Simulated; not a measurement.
# Stack of Ga2Se2 under silicene, upper layer turned by 180° in a perpendicular field, part 2 of 4

Wanted: the out-of-plane response of the stack of Ga2Se2 under silicene, upper layer turned by 180°. A positive field points along +c.

Plane-wave DFT, PBE-D3(BJ), built-in PAW (the session's first sound run).

So far. Step 2 (Relaxation): The lattice constant a goes from 3.846 to 3.802 Å.

### Step 3. Atoms held, field 0

A sawtooth potential applies the field, turning back in the middle of the vacuum. With the dipole correction the typed value is the field outside the slab. The induced dipole is small, so the SCF threshold is tight.

The cell differs from the one that the last finished run ended in (c 39.938 → 26.307 Å).

input.yaml

```yaml
crystal:
  lattice:
    - [3.8021811385, 0.0, 0.0]
    - [-1.9010905693, 3.2927854558, 0.0]
    - [0.0, 0.0, 26.3073898523]
  atoms:
    - { symbol: Se, position: [0.3333333333, 0.6666666667, 0.3421091963] }
    - { symbol: Ga, position: [0.0, 0.0, 0.3864531303] }
    - { symbol: Ga, position: [0.0, 0.0, 0.479490601] }
    - { symbol: Se, position: [0.3333333333, 0.6666666667, 0.5240333748] }
    - { symbol: Si, position: [0.6666666667, 0.3333333333, 0.63689718] }
    - { symbol: Si, position: [0.0, 0.0, 0.6578908037] }
kpoints:
  mp_grid: { grid: [12, 12, 1] }
  band_path:
    path: [[0, 0, 0], [0.5, 0, 0], [0.33333333, 0.33333333, 0], [0, 0, 0]]
    npoints: 16
hamiltonian:
  xc: pbe
  dispersion: d3bj
scf:
  occupations: { method: fermi_dirac, width: 0.02585 }
  convergence: { dr2_threshold: 1.0e-10 }
efield:
  axis: 3
  dipole_correction: true
  ramp_position: 0.97
  ramp_width: 0.06
  amplitude: 0
output:
  dos: { projected: true, e_range: [-6, 5] }
  bader: true
  write_potential: true
  write_density: true
  volumetric_format: npy
  elf: true
```

Started as:

```
$ dft run input.yaml --threads 4 --pin off --max-ram 6144MiB --backend cpu --events-out ev --progress --plain --runs-dir out
```

Numbers of over 12 decimals in the logs are rounded to 6 here.

The program printed:

```text
[...]
Crystal: 6 atoms, lattice volume = 329.362 Å³
Basis set: ecut = 420 eV, 6459 PW (Γ)
Bands: 40, of which v1, the nominal top of the filled ones, is band 33 counted from 1 (32 counted from 0)
Symmetry: 6 space group operations
[...]
k-points: 19 of 144 (time reversal used)
[...]
SCF iter   1: F=—  HF=-19778.458754 eV  |F-HF|=—  |Δ(HF+E_count)|=         —  Δρ=1.74e-3  dr2=2.56e-2  ethr=1.77e-3  p=0.009 e·Å  D=5.08e-3 V/Å  ΔV_dip=-0.13 eV  dr2_dipole=4.47e-4  V_vac-E_F(+/−)=4.87/5.01 eV  ⟨swp⟩=8.6  Hψ=3437  notcnv=0  defer=1
efield: sawtooth ramp at fractional position 0.9700 (set: `efield.ramp_position`, or a place that a band, a saddle search or an elastic batch's reference lends), width 0.0600; the density the first Hamiltonian is built on has a dipole p = 0.009 e·Å; the dipole correction subtracts the counter field D = 5.08e-3 V/Å, which shifts the + side's vacuum level by -0.13 eV against the − side's; the planar-averaged density in the ramp window peaks in size at 2.8e-5 e/Å³
[...]
SCF iter   2: F=—  HF=-19778.456476 eV  |F-HF|=—  |Δ(HF+E_count)|=   2.28e-3  Δρ=8.98e-4  dr2=1.41e-2  ethr=3.89e-5  p=-0.001 e·Å  D=-3.48e-4 V/Å  ΔV_dip=0.01 eV  dr2_dipole=8.64e-4  V_vac-E_F(+/−)=4.77/4.76 eV  ⟨swp⟩=3.1  Hψ=1497  notcnv=0  defer=42
[...]
SCF iter  11: F=-19778.455098 eV  HF=-19778.455098 eV  |F-HF|=4.00e-11  |Δ(HF+E_count)|=   1.44e-9  Δρ=1.10e-7  dr2=3.01e-11  ethr=1.00e-12  p=0.002 e·Å  D=9.99e-4 V/Å  ΔV_dip=-0.03 eV  dr2_dipole=3.97e-13  V_vac-E_F(+/−)=4.78/4.81 eV  ⟨swp⟩=10.5  Hψ=2759  notcnv=0
SCF 1 converged in 11 iterations: F = -19778.455098 eV  dr2 = 3.01e-11
[...]
NSCF: frozen V_eff on 49 k-points
efield: sawtooth ramp at fractional position 0.9700 (kept from the solve that this one continues, or follows in the run), width 0.0600; the density the first Hamiltonian is built on has a dipole p = 0.002 e·Å; the dipole correction subtracts the counter field D = 9.99e-4 V/Å, which shifts the + side's vacuum level by -0.03 eV against the − side's; the planar-averaged density in the ramp window peaks in size at 1.6e-5 e/Å³
WARN: The output density's exchange-correlation potential varies sharply where the density is thin. Do not read a vacuum level from v_tot or v_xc, or from such a field of the output density. On a cell that repeats whose density bears no net charge and no dipole along the vacuum's axis use v_es (v_loc + v_h of the components); under efield.dipole_correction with no amplitude use v_es + v_field, which holds any externa [...]
SCF converged after 11 iterations
Free energy (F): -19778.455098 eV
[...]
Internal energy: -19778.454753 eV  (E = F + TS)
E sigma→0 (E₀):  -19778.454926 eV
Entropy (-TS):   -0.000345 eV (-0.058 meV/atom)
Fermi energy:    0.227124 eV
Dipole field:    D = 0.001000 V/Å  (p = 0.001820 e·Å, saw-weighted, corrected)
Work function:   Φ+ = 4.7844 eV   Φ− = 4.8107 eV
Levels:          The Fermi level and band energies are counted from a zero that moves with the ramp; work functions are not
[...]
--- Band table (eV; the first three rows and the last of 19) ---
  k-point 0: bands = [... 29 lower, -1.3027, -0.6520, -0.5804, -0.5804, 1.1279, 2.0464, 2.8363, 3.5403, ... 3 higher]
  k-point 1: bands = [... 29 lower, -1.4061, -1.1995, -0.7303, -0.5944, 1.5760, 2.4709, 3.0862, 3.3635, ... 3 higher]
  k-point 2: bands = [... 29 lower, -1.8529, -1.6643, -1.0722, -0.6289, 2.1155, 2.4165, 2.8055, 3.4714, ... 3 higher]
  k-point 18: bands = [... 29 lower, -2.8530, -2.3602, -2.1826, 0.1582, 0.2960, 1.9934, 2.5684, 3.6021, ... 3 higher]
--- Bader charges: 6 sites ---
  site symbol  charge [e]  shift [e]
     0     Se     -0.6704     0.0005
     1     Ga      0.6717     0.0005
     2     Ga      0.6585     0.0004
     3     Se     -0.6843     0.0004
     4     Si      0.0124     0.0007
     5     Si      0.0122     0.0007
  estimated error of the sums over rays = 2.8e-4 e
```

Run time: 27 s. Hardware: 4 threads of Arm Neoverse V2, shared host; peak memory 0.87 GiB; 1.8 min of CPU time.

In the SCF lines HF is the Harris–Foulkes energy and dr2 the Hartree energy of the density residual, in eV; the loop may stop once dr2 is under the threshold and the program's other checks hold. Hψ counts applications of the Hamiltonian.

Numbers from this step:

```
energy at zero smearing            : -19778.4549 eV
dipole along the normal            : 0.001820 e·Å
gap along the path                 : 0.1378 eV
smallest direct gap along the path : 0.1378 eV
step between the vacuum levels     : -0.02631 eV
ionisation energy, upper face      : 4.853 eV
electron affinity, upper face      : 4.715 eV
ionisation energy, lower face      : 4.880 eV
gap, the smaller of path and mesh  : 0.1378 eV
```

Running mean over a fixed 2.8 Å (it still follows the layers) of the planar mean; the ramp of the sawtooth is left out. Table of electron's electrostatic potential energy less the Fermi level by z:

| z (Å) | electron's electrostatic potential energy less the Fermi level (eV) |
| --- | --- |
| 4 | 4.81 |
| 6 | 4.77 |
| 8 | 0.932 |
| 10 | -3.50 |
| 12 | -2.36 |
| 14 | -2.25 |
| 16 | -3.51 |
| 18 | -3.42 |
| 20 | 4.62 |
| 22 | 4.78 |

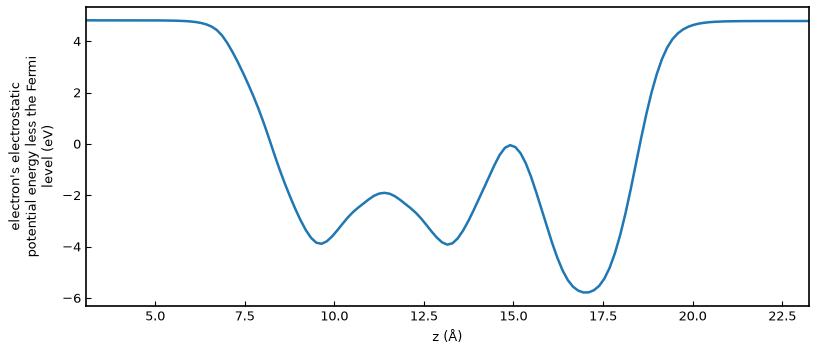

Electron's electrostatic potential energy less the Fermi level against z.

The density of states has structure finer than the step of the table below, so its rows give means over 0.5 eV, whole bins alone (the curve runs from -6 to 2.05 eV). Peaks (eV: height): -4.24: 9.00, -3.24: 9.79, -2.72: 6.62, -2.55: 7.43, -1.78: 6.84, -1.23: 7.49, -0.82: 10.8.

Table of density of states by energy, zero at the Fermi level of the run, which the smearing sets inside the gap; means over each step:

| energy (eV) | density of states (states/eV a cell) |
| --- | --- |
| -5.5 | 0.910 |
| -5.0 | 0.870 |
| -4.5 | 2.05 |
| -4.0 | 3.59 |
| -3.5 | 3.66 |
| -3.0 | 4.46 |
| -2.5 | 5.20 |
| -2.0 | 4.53 |
| -1.5 | 1.57 |
| -1.0 | 3.76 |
| -0.5 | 0.510 |
| 0.0 | 0.0570 |
| 0.5 | 0.736 |
| 1.0 | 1.10 |
| 1.5 | 2.47 |

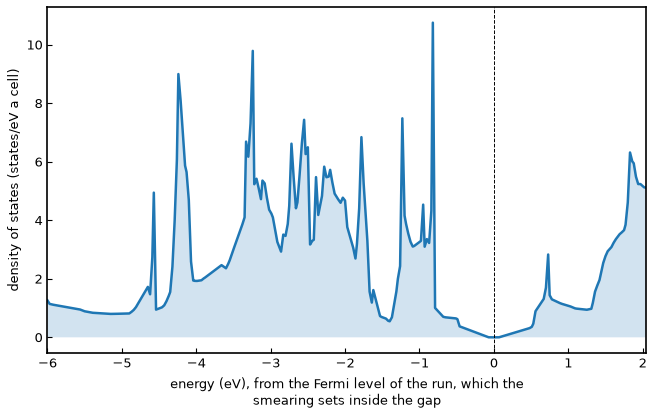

Density of states, plotted against energy.

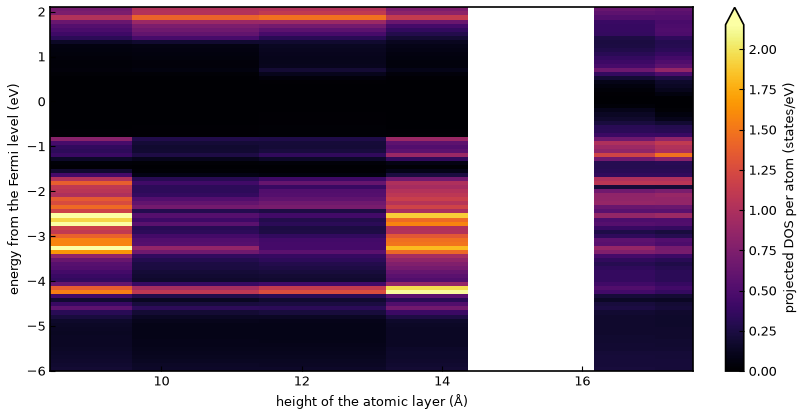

Projected DOS per atom over height of the atomic layer and energy from the Fermi level. Layers: Se Ga Ga Se Si Si from below.

Electronic bands along the path, in eV, zero at the Fermi level of the run, which the smearing sets inside the gap:

```csv
point,band 30,band 31,band 32,band 33,band 34,band 35,band 36,band 37
Γ,-1.53,-0.88,-0.81,-0.81,0.90,1.82,2.61,3.31
M,-2.72,-2.40,-2.24,-0.97,0.51,1.32,1.42,1.80
K,-3.08,-2.59,-2.41,-0.07,0.07,1.77,2.34,3.37
Γ,-1.53,-0.88,-0.81,-0.81,0.90,1.82,2.61,3.31
```

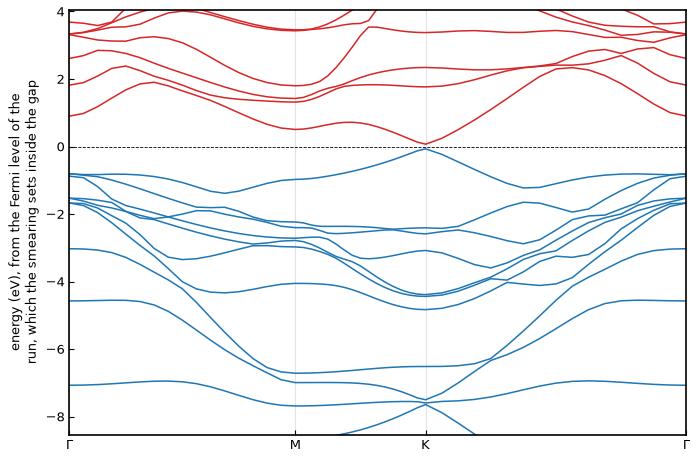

Electronic bands along the path; lines of filled and empty bands in two colours.

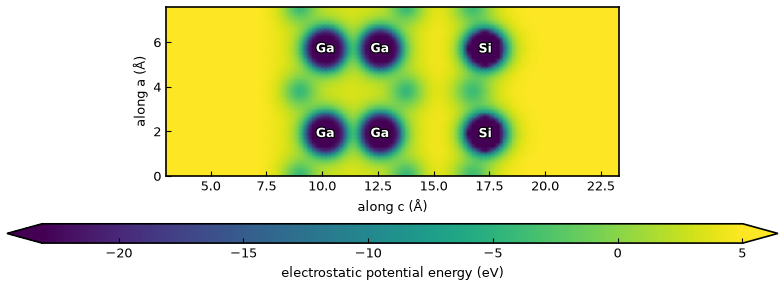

Electrostatic potential energy in the ca plane at fractional y = 0.000, with atoms of Ga and Si within 0.2 Å of it. With pseudopotentials it is smooth inside the atoms' cores, unlike the true potential. The map starts off the cell's origin, so that atoms lie inside it. The far vacuum is left out of the map.

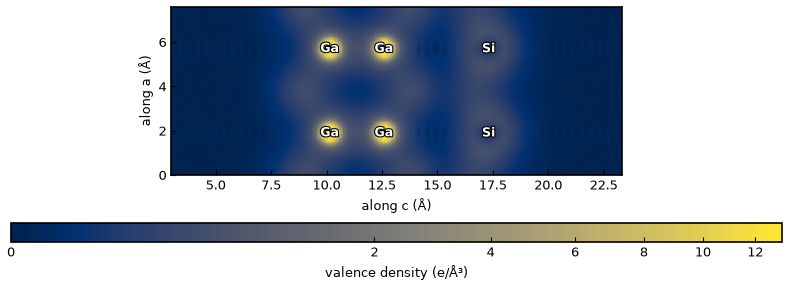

Valence density in the ca plane at fractional y = 0.000, with atoms of Ga and Si within 0.2 Å of it. It is the smooth field of the valence electrons, not physical close to the nuclei. The map starts off the cell's origin, so that atoms lie inside it. The colour scale is stretched toward low values. The far vacuum is left out of the map.

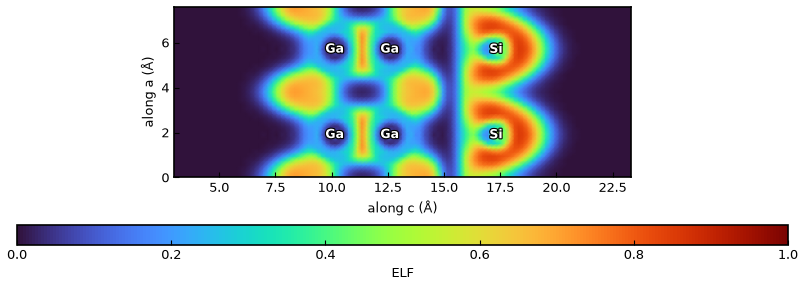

ELF in the ca plane at fractional y = 0.000, with atoms of Ga and Si within 0.2 Å of it. It is the smooth field of the valence electrons, not physical close to the nuclei. The map starts off the cell's origin, so that atoms lie inside it. The far vacuum is left out of the map.

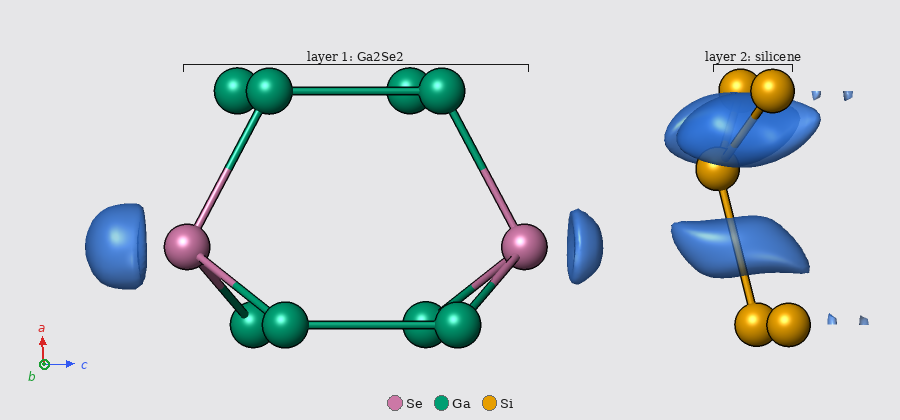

Surface of ELF = 0.85. Bonds to atoms that aren't drawn are left out.

The gap is 0.14 eV, with the valence edge 4.85 eV and the conduction edge 4.72 eV under the upper vacuum level.

### Step 4. Single point, field 0.1 V/Å

input.yaml, as its differences from that of step 3:

```diff
@@ -28,6 +28,4 @@
   ramp_width: 0.06
-  amplitude: 0
+  amplitude: 0.1
 output:
-  dos: { projected: true, e_range: [-6, 5] }
-  bader: true
   write_potential: true
@@ -35,2 +33 @@
   volumetric_format: npy
-  elf: true
```

The program printed:

```text
[...]
Crystal: 6 atoms, lattice volume = 329.362 Å³
Basis set: ecut = 420 eV, 6459 PW (Γ)
Bands: 40, of which v1, the nominal top of the filled ones, is band 33 counted from 1 (32 counted from 0)
Symmetry: 6 space group operations
[...]
k-points: 19 of 144 (time reversal used)
[...]
k-point 0: bands = [... 29 lower, -1.3218, -0.6622, -0.5354, -0.5354, 1.1179, 2.0334, 2.8820, 3.5984, ... 3 higher]
  k-point 1: bands = [... 29 lower, -1.4248, -1.1565, -0.6856, -0.6015, 1.5652, 2.4584, 3.1301, 3.4008, ... 3 higher]
  k-point 2: bands = [... 29 lower, -1.8598, -1.6824, -1.0284, -0.6348, 2.1073, 2.4122, 2.8421, 3.5232, ... 3 higher]
  k-point 18: bands = [... 29 lower, -2.8645, -2.3725, -2.1966, 0.1984, 0.3445, 1.9831, 2.5566, 3.6025, ... 3 higher]
[key lines of the parts left out:]
SCF converged after 14 iterations
Free energy (F): -19778.458794 eV
Fermi energy:    0.271422 eV
Dipole field:    D = 0.039609 V/Å  (p = 0.072095 e·Å, saw-weighted, corrected)
```

Elapsed: 14 s, on 4 threads; peak memory 0.78 GiB.

The dipole is 0.0721 e·Å, 0.0703 e·Å from its value without field, and the gap 0.146 eV.

### Step 5. Single point, field -0.1 V/Å

input.yaml, as its differences from that of step 4:

```diff
@@ -28,3 +28,3 @@
   ramp_width: 0.06
-  amplitude: 0.1
+  amplitude: -0.1
 output:
```

The program printed:

```text
[...]
Crystal: 6 atoms, lattice volume = 329.362 Å³
Basis set: ecut = 420 eV, 6459 PW (Γ)
Bands: 40, of which v1, the nominal top of the filled ones, is band 33 counted from 1 (32 counted from 0)
Symmetry: 6 space group operations
[...]
k-points: 19 of 144 (time reversal used)
[...]
k-point 0: bands = [... 29 lower, -1.2820, -0.6428, -0.6266, -0.6266, 1.1363, 2.0589, 2.7893, 3.4307, ... 3 higher]
  k-point 1: bands = [... 29 lower, -1.3858, -1.2438, -0.7761, -0.5878, 1.5850, 2.4827, 3.0397, 3.3115, ... 3 higher]
  k-point 2: bands = [... 29 lower, -1.8491, -1.6449, -1.1172, -0.6234, 2.1208, 2.4179, 2.7699, 3.4120, ... 3 higher]
  k-point 18: bands = [... 29 lower, -2.8435, -2.3489, -2.1682, 0.1166, 0.2464, 2.0030, 2.5793, 3.5992, ... 3 higher]
[key lines of the parts left out:]
SCF converged after 14 iterations
Free energy (F): -19778.458429 eV
Fermi energy:    0.181531 eV
Dipole field:    D = -0.037597 V/Å  (p = -0.068434 e·Å, saw-weighted, corrected)
```

The job ended after 14 s (4 threads; peak memory 0.78 GiB; 56 s of CPU time).

The dipole is -0.0684 e·Å, -0.0703 e·Å from its value without field, and the gap 0.130 eV.

### Step 6. Atoms held, field 0.2 V/Å

input.yaml, as its differences from that of step 5:

```diff
@@ -28,3 +28,3 @@
   ramp_width: 0.06
-  amplitude: -0.1
+  amplitude: 0.2
 output:
```

The program printed:

```text
[...]
Crystal: 6 atoms, lattice volume = 329.362 Å³
Basis set: ecut = 420 eV, 6459 PW (Γ)
Bands: 40, of which v1, the nominal top of the filled ones, is band 33 counted from 1 (32 counted from 0)
Symmetry: 6 space group operations
[...]
k-points: 19 of 144 (time reversal used)
[...]
k-point 0: bands = [... 29 lower, -1.3384, -0.6734, -0.4918, -0.4918, 1.1065, 2.0201, 2.9264, 3.6343, ... 3 higher]
  k-point 1: bands = [... 29 lower, -1.4415, -1.1150, -0.6423, -0.6090, 1.5526, 2.4453, 3.1713, 3.4250, ... 3 higher]
  k-point 2: bands = [... 29 lower, -1.8602, -1.6989, -0.9857, -0.6409, 2.0963, 2.4057, 2.8789, 3.5673, ... 3 higher]
  k-point 18: bands = [... 29 lower, -2.8778, -2.3855, -2.2102, 0.2371, 0.3916, 1.9719, 2.5439, 3.6007, ... 3 higher]
[key lines of the parts left out:]
SCF converged after 15 iterations
Free energy (F): -19778.469518 eV
Fermi energy:    0.314341 eV
Dipole field:    D = 0.078228 V/Å  (p = 0.142388 e·Å, saw-weighted, corrected)
```

Wall time 14 s (4 threads); peak memory 0.78 GiB.

The dipole is 0.142 e·Å, 0.141 e·Å from its value without field, and the gap 0.154 eV.

### Step 7. Atoms held, field -0.2 V/Å

input.yaml, as its differences from that of step 6:

```diff
@@ -28,3 +28,3 @@
   ramp_width: 0.06
-  amplitude: 0.2
+  amplitude: -0.2
 output:
```

The program printed:

```text
[...]
Crystal: 6 atoms, lattice volume = 329.362 Å³
Basis set: ecut = 420 eV, 6459 PW (Γ)
Bands: 40, of which v1, the nominal top of the filled ones, is band 33 counted from 1 (32 counted from 0)
Symmetry: 6 space group operations
[...]
k-points: 19 of 144 (time reversal used)
[...]
k-point 0: bands = [... 29 lower, -1.2603, -0.6739, -0.6739, -0.6346, 1.1432, 2.0709, 2.7410, 3.3042, ... 3 higher]
  k-point 1: bands = [... 29 lower, -1.3646, -1.2894, -0.8230, -0.5817, 1.5920, 2.4939, 2.9903, 3.2419, ... 3 higher]
  k-point 2: bands = [... 29 lower, -1.8480, -1.6248, -1.1631, -0.6182, 2.1230, 2.4157, 2.7359, 3.3439, ... 3 higher]
  k-point 18: bands = [... 29 lower, -2.8359, -2.3384, -2.1535, 0.0737, 0.1957, 2.0117, 2.5893, 3.5938, ... 3 higher]
[key lines of the parts left out:]
SCF converged after 14 iterations
Free energy (F): -19778.468787 eV
Fermi energy:    0.134689 eV
Dipole field:    D = -0.076211 V/Å  (p = -0.138718 e·Å, saw-weighted, corrected)
```

The job ended after 14 s (4 threads; peak memory 0.78 GiB).

The dipole is -0.139 e·Å, -0.141 e·Å from its value without field, and the gap 0.122 eV.

### Step 8. Atoms held, field 0.35 V/Å

input.yaml, as its differences from that of step 7:

```diff
@@ -28,4 +28,6 @@
   ramp_width: 0.06
-  amplitude: -0.2
+  amplitude: 0.35
 output:
+  dos: { projected: true, e_range: [-6, 5] }
+  bader: true
   write_potential: true
@@ -33 +35,2 @@
   volumetric_format: npy
+  elf: true
```

The program printed:

```text
[...]
Crystal: 6 atoms, lattice volume = 329.362 Å³
Basis set: ecut = 420 eV, 6459 PW (Γ)
Bands: 40, of which v1, the nominal top of the filled ones, is band 33 counted from 1 (32 counted from 0)
Symmetry: 6 space group operations
[...]
k-points: 19 of 144 (time reversal used)
[...]
k-point 18: bands = [... 29 lower, -2.9012, -2.4066, -2.2297, 0.2923, 0.4597, 1.9539, 2.5234, 3.5939, ... 3 higher]
--- Bader charges: 6 sites ---
  site symbol  charge [e]  shift [e]
     0     Se     -0.6919     0.0005
     1     Ga      0.6671     0.0005
     2     Ga      0.6614     0.0004
     3     Se     -0.6747     0.0004
     4     Si      0.0232     0.0033
     5     Si      0.0149     0.0033
  estimated error of the sums over rays = 3.7e-4 e
[key lines of the parts left out:]
SCF converged after 15 iterations
Free energy (F): -19778.498792 eV
Fermi energy:    0.376000 eV
Dipole field:    D = 0.136233 V/Å  (p = 0.247967 e·Å, saw-weighted, corrected)
```

The job ended after 29 s (4 threads; peak memory 0.86 GiB).

The dipole is 0.248 e·Å, 0.246 e·Å from its value without field, and the gap 0.167 eV.

(Continued in part 3 of 4.)

[Logs are printed without paths, hosts, clocks, repeated set-up lines and the standing remarks that a program may print on its own settings, such as how far it seeks lower states.]

[Hosts, paths, dates, database ids (printed as entryN), source tags and the programs' standing remarks are cut or masked in the printed files.]

[Maps of the electrostatic potential energy from the program leave out the sawtooth potential of an applied field or a dipole correction, so their vacuum need not be flat; planar profiles and work functions include it.]
